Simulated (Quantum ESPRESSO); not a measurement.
# Ga2S2, 2 layers, AA' stacking: a series in the field along the normal, part 2 of 4

Wanted: a table for Ga2S2, 2 layers, AA' stacking against the field along the normal, and what can be fitted to it.

Quantum ESPRESSO 7.5; plane-wave DFT, PBE, GBRV ultrasoft pseudopotentials.

So far. Step 2 (Relaxing cell and ions of the reference):  The last row is no step: it is a fresh SCF in the final cell with a new plane-wave basis, -0 meV from the row before.

## 3. Ground state, 0 V/Å

The self-consistent run of this member.

Level of this step: plane-wave DFT, PBE, GBRV ultrasoft pseudopotentials (Quantum ESPRESSO 7.5).

Input file m0.scf.in:

```
&control
  prefix = 'm0.scf'
  outdir = './out'
  pseudo_dir = './pseudo'
  calculation = 'scf'
  tprnfor = .true.
  tefield = .true.
  dipfield = .true.
/
&system
  ibrav = 0
  nat = 8
  ntyp = 2
  ecutwfc = 40
  ecutrho = 200
  occupations = 'smearing'
  smearing = 'fd'
  degauss = 0.002
  edir = 3
  emaxpos = 0.97
  eopreg = 0.04
  eamp = 0.0
  nbnd = 56
/
&electrons
  conv_thr = 1e-09
  mixing_beta = 0.4
  electron_maxstep = 120
  mixing_mode = 'plain'
/
ATOMIC_SPECIES
  S   32.0600  s_pbe_v1.4.uspp.F.UPF
  Ga  69.7230  ga_pbe_v1.4.uspp.F.UPF
CELL_PARAMETERS angstrom
  3.58956031700000 0.00000000000000 0.00000000000000
  -1.79478015800000 3.10865042300000 0.00000000000000
  0.00000000000000 0.00000000000000 29.07750322100000
ATOMIC_POSITIONS crystal
  S   0.333333333300 0.666666666700 0.286504982100
  Ga  0.000000000000 0.000000000000 0.324155604500
  Ga  0.000000000000 0.000000000000 0.408438148000
  S   0.333333333300 0.666666666700 0.445968857800
  S   0.000000000000 0.000000000000 0.554031142200
  Ga  0.333333333300 0.666666666700 0.591561852000
  Ga  0.333333333300 0.666666666700 0.675844395500
  S   0.000000000000 0.000000000000 0.713495017900
K_POINTS automatic
  12 12 1 0 0 0
```

Started as:

```sh
OMP_NUM_THREADS=1 mpirun -n 4 pw.x -nk 4 -in m0.scf.in > m0.scf.out
```

Output:

```text
[banner, memory and clock lines left out]
Program PWSCF v.7.5 starts
[citation notice left out]

[...]
bravais-lattice index     =            0
     lattice parameter (alat)  =       6.7833  a.u.
     unit-cell volume          =    2189.6104 (a.u.)^3
     number of atoms/cell      =            8
     number of atomic types    =            2
     number of electrons       =       100.00
     number of Kohn-Sham states=           56
     kinetic-energy cutoff     =      40.0000  Ry
     charge density cutoff     =     200.0000  Ry
     scf convergence threshold =      1.0E-09
     mixing beta               =       0.4000
     number of iterations used =            8  plain     mixing
     Exchange-correlation=  SLA  PW   PBX  PBC
                           (   1   4   3   4   0   0   0)

[...]
PseudoPot. # 1 for S  read from file:
     ./pseudo/s_pbe_v1.4.uspp.F.UPF
     Pseudo is Ultrasoft + core correction, Zval =  6.0
     Generated by new atomic code, or converted to UPF format
     Using radial grid of  907 points,  6 beta functions with:
                l(1) =   0
                l(2) =   0
                l(3) =   1
                l(4) =   1
                l(5) =   2
                l(6) =   2
     Q(r) pseudized with  8 coefficients,  rinner =    1.300   1.300   1.300
                                                       1.300   1.300

     PseudoPot. # 2 for Ga read from file:
     ./pseudo/ga_pbe_v1.4.uspp.F.UPF
     Pseudo is Ultrasoft + core correction, Zval = 19.0
     Generated by new atomic code, or converted to UPF format
     Using radial grid of  871 points,  6 beta functions with:
                l(1) =   0
                l(2) =   0
                l(3) =   1
                l(4) =   1
                l(5) =   2
                l(6) =   2
     Q(r) pseudized with  8 coefficients,  rinner =    1.250   1.250   1.250
                                                       1.250   1.250

     atomic species   valence    mass     pseudopotential
     S                 6.00    32.06000     S ( 1.00)
     Ga               19.00    69.72300     Ga( 1.00)

     No symmetry found

[...]
number of k points=    74  Fermi-Dirac smearing, width (Ry)=  0.0020
[...]
Dense  grid:   104611 G-vectors     FFT dimensions: (  32,  32, 250)

     Smooth grid:    74963 G-vectors     FFT dimensions: (  27,  27, 225)

     Check: negative core charge=   -0.000001

     Initial potential from superposition of free atoms

     starting charge      95.9999, renormalised to     100.0000

     negative rho (up, down):  2.806E-03 0.000E+00

     Adding external electric field

     Computed dipole along edir(3) :
        Dipole               -0.0000 Ry au,         -0.0000 Debye
        Dipole field         -0.0000 Ry au,

        Potential amp.        0.0000 Ry
        Total length         52.7506 bohr

     Starting wfcs are   64 randomized atomic wfcs

     per-process dynamical memory:   236.5 Mb

     Self-consistent Calculation

     iteration #  1     ecut=    40.00 Ry     beta= 0.40
     Davidson diagonalization with overlap
     ethr =  1.00E-02,  avg # of iterations =  3.4

     negative rho (up, down):  1.512E-03 0.000E+00

     Adding external electric field

     Computed dipole along edir(3) :
        Dipole                0.0009 Ry au,          0.0023 Debye
        Dipole field          0.0000 Ry au,

        Potential amp.       -0.0005 Ry
        Total length         52.7506 bohr

     total energy              =   -1752.35055066 Ry
     estimated scf accuracy    <      17.09547362 Ry

     iteration #  2     ecut=    40.00 Ry     beta= 0.40
[...]
negative rho (up, down):  1.101E-03 0.000E+00

[...]
Dipole               -0.0007 Ry au,         -0.0018 Debye
[...]
total energy              =   -1757.73551049 Ry
     estimated scf accuracy    <       2.09323184 Ry

     iteration #  3     ecut=    40.00 Ry     beta= 0.40
[...]
negative rho (up, down):  8.087E-04 0.000E+00

[...]
Dipole                0.0010 Ry au,          0.0026 Debye
[...]
total energy              =   -1758.11219531 Ry
     estimated scf accuracy    <       0.29297825 Ry

     iteration #  4     ecut=    40.00 Ry     beta= 0.40
[...]
negative rho (up, down):  6.617E-04 0.000E+00

[...]
Dipole               -0.0029 Ry au,         -0.0074 Debye
[...]
total energy              =   -1758.12805053 Ry
     estimated scf accuracy    <       0.03957843 Ry

     iteration #  5     ecut=    40.00 Ry     beta= 0.40
[...]
negative rho (up, down):  5.723E-04 0.000E+00

[...]
Dipole                0.0005 Ry au,          0.0013 Debye
[...]
total energy              =   -1758.13383166 Ry
     estimated scf accuracy    <       0.05835227 Ry

     iteration #  6     ecut=    40.00 Ry     beta= 0.40
[...]
negative rho (up, down):  5.116E-04 0.000E+00

[...]
Dipole               -0.0008 Ry au,         -0.0021 Debye
[...]
total energy              =   -1758.13386369 Ry
     estimated scf accuracy    <       0.01555211 Ry

[...]
iteration # 13     ecut=    40.00 Ry     beta= 0.40
[...]
negative rho (up, down):  4.202E-04 0.000E+00

[...]
Dipole               -0.0000 Ry au,         -0.0000 Debye
[...]
total energy              =   -1758.13717318 Ry
     estimated scf accuracy    <       0.00000007 Ry

     iteration # 14     ecut=    40.00 Ry     beta= 0.40
[...]
negative rho (up, down):  4.191E-04 0.000E+00

[...]
Dipole                0.0000 Ry au,          0.0000 Debye
[...]
total energy              =   -1758.13717321 Ry
     estimated scf accuracy    <          5.3E-09 Ry

     iteration # 15     ecut=    40.00 Ry     beta= 0.40
[...]
negative rho (up, down):  4.185E-04 0.000E+00

[...]
Dipole                0.0000 Ry au,          0.0000 Debye
[...]
total energy              =   -1758.13717321 Ry
     estimated scf accuracy    <          2.2E-09 Ry

     iteration # 16     ecut=    40.00 Ry     beta= 0.40
[...]
negative rho (up, down):  4.175E-04 0.000E+00

[...]
Dipole                0.0000 Ry au,          0.0000 Debye
[...]
End of self-consistent calculation

          k = 0.0000 0.0000 0.0000 (  9279 PWs)   bands (ev):

   -93.1942 -93.1942 -93.1942 -93.1942 -93.1787 -93.1787 -93.1787 -93.1787
   -93.1529 -93.1528 -93.1317 -93.1316 -13.8146 -13.8126 -13.6728 -13.6728
   -13.6727 -13.6727 -13.6120 -13.6120 -13.6119 -13.6119 -13.5884 -13.5884
   -13.5884 -13.5884 -13.5480 -13.5369 -13.4396 -13.4396 -13.4395 -13.4395
   -13.0288 -12.9293 -12.6873 -12.6036  -5.7555  -5.5393  -3.2109  -2.6608
    -0.4829  -0.4829  -0.4153  -0.4153  -0.3508  -0.3508  -0.3180  -0.3180
    -0.0265   0.6566   2.8866   3.2496   4.0036   4.1034   5.7526   5.7529

          k = 0.0000 0.0962 0.0000 (  9309 PWs)   bands (ev):

   -93.1943 -93.1943 -93.1943 -93.1942 -93.1788 -93.1788 -93.1788 -93.1788
   -93.1530 -93.1529 -93.1318 -93.1317 -13.8203 -13.8175 -13.6979 -13.6948
   -13.6707 -13.6706 -13.6657 -13.6617 -13.6078 -13.6078 -13.5913 -13.5912
   -13.5862 -13.5862 -13.5114 -13.5068 -13.4401 -13.4400 -13.4302 -13.4301
   -12.9279 -12.8309 -12.6056 -12.5230  -5.6969  -5.4923  -3.1805  -2.6903
    -0.9847  -0.9289  -0.8363  -0.8055  -0.5978  -0.5255  -0.4530  -0.4146
     0.1159   0.6855   3.3044   3.5930   4.3843   4.4819   5.4189   5.4984

[...]
the Fermi energy is     1.5675 ev

!    total energy              =   -1758.13717321 Ry
     estimated scf accuracy    <          1.4E-10 Ry
     smearing contrib. (-TS)   =      -0.00000000 Ry
     internal energy E=F+TS    =   -1758.13717321 Ry

     The total energy is F=E-TS. E is the sum of the following terms:
     one-electron contribution =   -8929.63914698 Ry
     hartree contribution      =    4476.12903225 Ry
     xc contribution           =    -228.00356143 Ry
     ewald contribution        =    2923.37650294 Ry
     electric field correction =       0.00000000 Ry

     convergence has been achieved in  16 iterations

     negative rho (up, down):  4.175E-04 0.000E+00

     Forces acting on atoms (cartesian axes, Ry/au):

     atom    1 type  1   force =    -0.00000002   -0.00000000   -0.00329888
     atom    2 type  2   force =    -0.00000068   -0.00000030   -0.00220845
     atom    3 type  2   force =     0.00000076   -0.00000021    0.00014942
     atom    4 type  1   force =    -0.00000002    0.00000000   -0.00010543
     atom    5 type  1   force =    -0.00000001   -0.00000001    0.00010834
     atom    6 type  2   force =     0.00000007    0.00000057   -0.00013683
     atom    7 type  2   force =    -0.00000008   -0.00000003    0.00220233
     atom    8 type  1   force =    -0.00000001   -0.00000001    0.00328950

     Total force =     0.005612     Total SCF correction =     0.000114

[...]
```

Run time: 6.8 min. Hardware: 4 MPI ranks of Arm Neoverse V1, shared host; peak memory 1.4 GiB.

Read from the output:

- free energy: -23920.6748 eV
- Fermi energy: 1.567 eV
- dipole along the normal: 0 e·Å
- valence top, on the run's zero: 0.6855 eV
- conduction bottom, on the run's zero: 2.797 eV
- gap by band count: 2.111 eV

## 4. Potential by pp.x, 0 V/Å

plot_num = 11 writes the bare and Hartree potential, from which vacuum levels or, in a crystal, the mean potential are read.

Input file m0.pot.in:

```
&inputpp
  prefix = 'm0.scf'
  outdir = './out'
  filplot = 'm0.pot.dat'
  plot_num = 11
/
```

Started as:

```sh
OMP_NUM_THREADS=1 mpirun -n 4 pp.x -in m0.pot.in > m0.pot.out
```

Output:

```text
[banner, memory and clock lines left out]
Program POST-PROC v.7.5 starts

          URL

     ./out/m0.scf.save/

     IMPORTANT: XC functional enforced from input :
     Exchange-correlation= PBE
                           (   1   4   3   4   0   0   0)
     Any further DFT definition will be discarded
     Please, verify this is what you really want

     Check: negative core charge=   -0.000001

     negative rho (up, down):  4.175E-04 0.000E+00

     Adding external electric field

     Computed dipole along edir(3) :
        Dipole                0.0000 Ry au,          0.0000 Debye
        Dipole field          0.0000 Ry au,

        Potential amp.       -0.0000 Ry
        Total length         52.7506 bohr

     Calling punch_plot, plot_num =  11

     Adding external electric field

     Computed dipole along edir(3) :
        Dipole                0.0000 Ry au,          0.0000 Debye
        Dipole field          0.0000 Ry au,

        Potential amp.       -0.0000 Ry
        Total length         52.7506 bohr

     Writing data to file  m0.pot.dat
     Message from routine chdens:
     namelist plot not found or invalid, exiting
```

It took 1.1 s on 4 MPI ranks; peak memory 0.12 GiB.

Read from the output:

```
slope of the potential above                                          : 4.54e-5 eV/Å
upper vacuum line continued to the top atoms, over the valence top    : 5.968 eV
slope of the potential below                                          : -2.46e-5 eV/Å
lower vacuum line continued to the bottom atoms, over the valence top : 5.969 eV
vacuum level at the upper face over the valence top of the mesh       : 5.969 eV
vacuum level at the lower face over the valence top of the mesh       : 5.969 eV
```

The potential energy, planar mean oscillates, so the rows of the table below give means over windows of 2.5 Å about each position, cut where the curve ends. Its maxima inside the range that stand out by 2 % of the span (Å: eV): 10.7: 2.47, 14.5: 5.32, 18.4: 2.47. Its minima: 8.4: -10.7, 12.9: -10.8, 16.2: -10.8, 20.7: -10.7.

Electrostatic potential energy of an electron, with the sawtooth; zero at the highest filled level of the SCF mesh. Potential energy, planar mean against z; means over each step:

```
z (Å)  potential energy, planar mean (eV)
  0.0                                5.97
  2.5                                5.97
  5.0                                5.96
  7.5                              -0.506
 10.0                               -3.30
 12.5                               -7.00
 15.0                               0.765
 17.5                               -4.43
 20.0                               -6.99
 22.5                                4.84
 25.0                                5.97
 27.5                                5.97
```

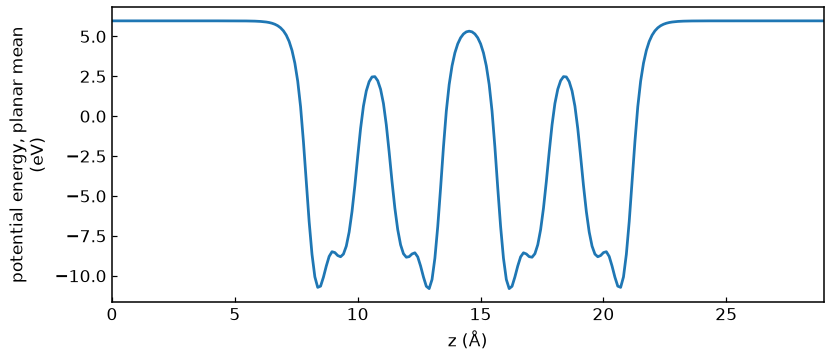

Potential energy, planar mean against z.

(Continued in part 3 of 4.)

[Logs are printed without paths, hosts, clocks, repeated set-up lines and the standing remarks that a program may print on its own settings, such as how far it seeks lower states.]

[Hosts, paths, dates, database ids (printed as entryN), source tags and the programs' standing remarks are cut or masked in the printed files.]

[Maps of the electrostatic potential energy from the unnamed code leave out the sawtooth potential of an applied field or a dipole correction, so their vacuum need not be flat; planar profiles and work functions include it.]
